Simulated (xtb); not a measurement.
**Single-point calculation of AsBr3**

AsBr3 (arsenous tribromide), SMILES Br[As](Br)Br, computed with GFN2-xTB (xtb 6.7.1 later snapshot).

The run did not end well. The geometry comes from this level: GFN2-xTB.

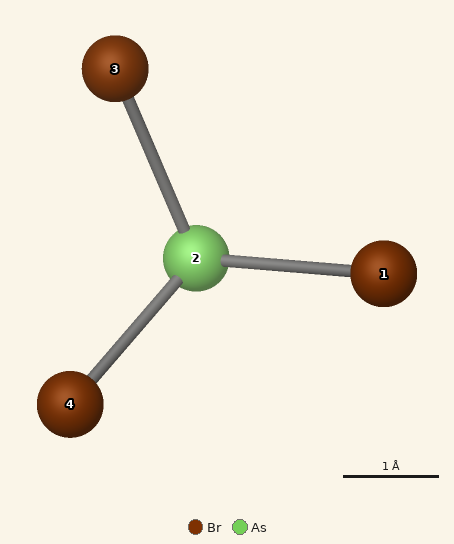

*The structure as given in the input (ball-and-stick view, seen on its broad side; atoms are numbered from 1 in the order of the input).*

Input file (start.xyz):
```
4
start
Br     0.780830     0.506430     1.863430
As    -0.771120    -0.143750     0.241810
Br     0.406860    -1.896460    -0.758980
Br    -0.416560     1.533770    -1.346260
```

File input.inp:
```
$scc
   maxiterations=3
$end
```

Hardware: 1 thread of Arm Neoverse V2, 24 GiB of memory available, shared host.

Command:
```bash
xtb start.xyz --gfn2 --input input.inp > xtb.out 2> xtb.err
```

Output:
```
* xtb version 6.7.1
   ID    Z sym.   atoms
    1   35 Br     1, 3, 4
    2   33 As     2

           -------------------------------------------------
          |                Calculation Setup                |
           -------------------------------------------------

          program call               : xtb start.xyz --gfn2 --input input.inp
          coordinate file            : start.xyz
          omp threads                :                     1

           -------------------------------------------------
          |                 G F N 2 - x T B                 |
           -------------------------------------------------

      * Hamiltonian:
        H0-scaling (s, p, d)           1.850000    2.230000    2.230000
        zeta-weighting                 0.500000
      * Dispersion:
        s8                             2.700000
        a1                             0.520000
        a2                             5.000000
        s9                             5.000000
      * Repulsion:
        kExp                           1.500000    1.000000
        rExp                           1.000000
      * Coulomb:
        alpha                          2.000000
        third order                    shell-resolved
        anisotropic                    true
        a3                             3.000000
        a5                             4.000000
        cn-shift                       1.200000
        cn-exp                         4.000000
        max-rad                        5.000000

          ...................................................
          :                      SETUP                      :
          :.................................................:
          :  # basis functions                  40          :
          :  # atomic orbitals                  36          :
          :  # shells                           12          :
          :  # electrons                        26          :
          :  max. iterations                     3          :
          :  Hamiltonian                  GFN2-xTB          :
          :  restarted?                      false          :
          :  GBSA solvation                  false          :
          :  PC potential                    false          :
          :  electronic temp.          300.0000000     K    :
          :  accuracy                    1.0000000          :
          :  -> integral cutoff          0.2500000E+02      :
          :  -> integral neglect         0.1000000E-07      :
          :  -> SCF convergence          0.1000000E-05 Eh   :
          :  -> wf. convergence          0.1000000E-03 e    :
          :  Broyden damping             0.4000000          :
          :  net charge                          0          :
          :  unpaired electrons                  0          :
          ...................................................

 iter      E             dE          RMSdq      gap      omega  full diag
   1    -14.7189009 -0.147189E+02  0.112E+01    5.28       0.0  T
   2    -14.7459112 -0.270102E-01  0.674E+00    4.85       1.0  T
   3    -14.7401272  0.578394E-02  0.314E+00    5.04       1.0  T

   *** convergence criteria cannot be satisfied within 3 iterations ***

         #    Occupation            Energy/Eh            Energy/eV
      -------------------------------------------------------------
         1        2.0000           -0.8702662             -23.6811
       ...           ...                  ...                  ...
         7        2.0000           -0.4978853             -13.5481
         8        2.0000           -0.4643773             -12.6364
         9        2.0000           -0.4643754             -12.6363
        10        2.0000           -0.4532108             -12.3325
        11        2.0000           -0.4532031             -12.3323
        12        2.0000           -0.4519919             -12.2993
        13        2.0000           -0.4455380             -12.1237 (HOMO)
        14                         -0.2604854              -7.0882 (LUMO)
        15                         -0.2604459              -7.0871
        16                         -0.2344592              -6.3800
        17                         -0.0158587              -0.4315
        18                         -0.0158570              -0.4315
       ...                                ...                  ...
        36                          1.2157143              33.0813
      -------------------------------------------------------------
                  HL-Gap            0.1850526 Eh            5.0355 eV
             Fermi-level           -0.3530117 Eh           -9.6059 eV

 SCC (total)                   0 d,  0 h,  0 min,  0.003 sec
 SCC setup                      ...        0 min,  0.000 sec (  1.929%)
 Dispersion                     ...        0 min,  0.000 sec (  0.502%)
 classical contributions        ...        0 min,  0.000 sec (  0.103%)
 integral evaluation            ...        0 min,  0.001 sec ( 26.021%)
 iterations                     ...        0 min,  0.001 sec ( 30.473%)
 molecular gradient             ...        0 min,  0.001 sec ( 38.041%)
 printout                       ...        0 min,  0.000 sec (  2.634%)

########################################################################
[ERROR] Program stopped due to fatal error
-3- Single point calculation terminated
-2- xtb_calculator_singlepoint: Electronic structure method terminated
-1- scf: Self consistent charge iterator did not converge
########################################################################
```

Standard error:
```
ERROR STOP
Error termination. Backtrace:
abnormal termination of xtb
```

What the run reported:

```tsv
quantity	value
outcome	not converged
electrons treated	26
basis functions	40
HOMO	−12.12 eV
LUMO	−7.09 eV
peak memory	0.072 GiB
```

Settings chosen away from the usual ones: method = gfn2-xtb; task = energy; x = {"max_iter": 3}. The run did not converge. Its last values are not results.

Timing: the xtb run behind this (4 atoms in its input) lasted 0.02 s of wall time on one thread of Arm Neoverse V2. The machine was shared with other jobs.
